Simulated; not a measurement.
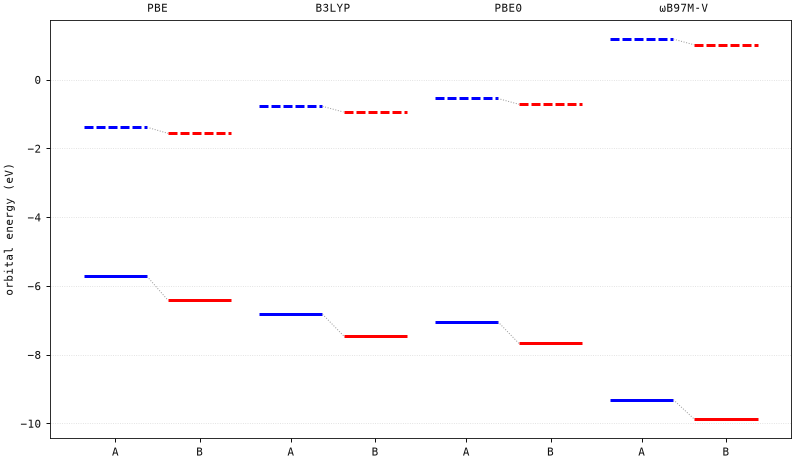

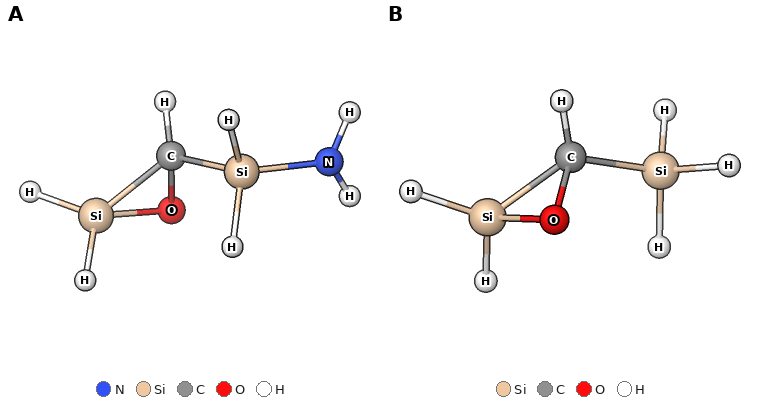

One change: A, CH₇NOSi₂ (SMILES N[SiH2][C@H]1O[SiH2]1), becomes B, CH₆OSi₂ (SMILES [SiH3][C@@H]1O[SiH2]1). NH₂ on Si is replaced by H. HOMO (solid) and LUMO (dashed) computed in def2-TZVPP at PBE0-D4/def2-TZVP geometries, both minima by their frequencies, gas phase. Empty levels above zero depend strongly on the basis.

> What does the change do to HOMO and LUMO?

PBE: the HOMO falls by 0.70 eV, the LUMO falls by 0.18 eV, and the separation goes from 4.34 to 4.86 eV. B3LYP: the HOMO falls by 0.63 eV, the LUMO falls by 0.17 eV, and the separation goes from 6.05 to 6.51 eV. PBE0: the HOMO falls by 0.63 eV, the LUMO falls by 0.17 eV, and the separation goes from 6.49 to 6.96 eV. ωB97M-V: the HOMO falls by 0.57 eV, the LUMO falls by 0.17 eV, and the separation goes from 10.49 to 10.89 eV.

> Do the functionals agree on the effect?

They agree on the direction for both levels; the HOMO shift lies between −0.70 and −0.57 eV and the LUMO shift between −0.18 and −0.17 eV, while the separations themselves differ by up to 6.2 eV between functionals.

Caveats: one conformer of each flexible molecule.
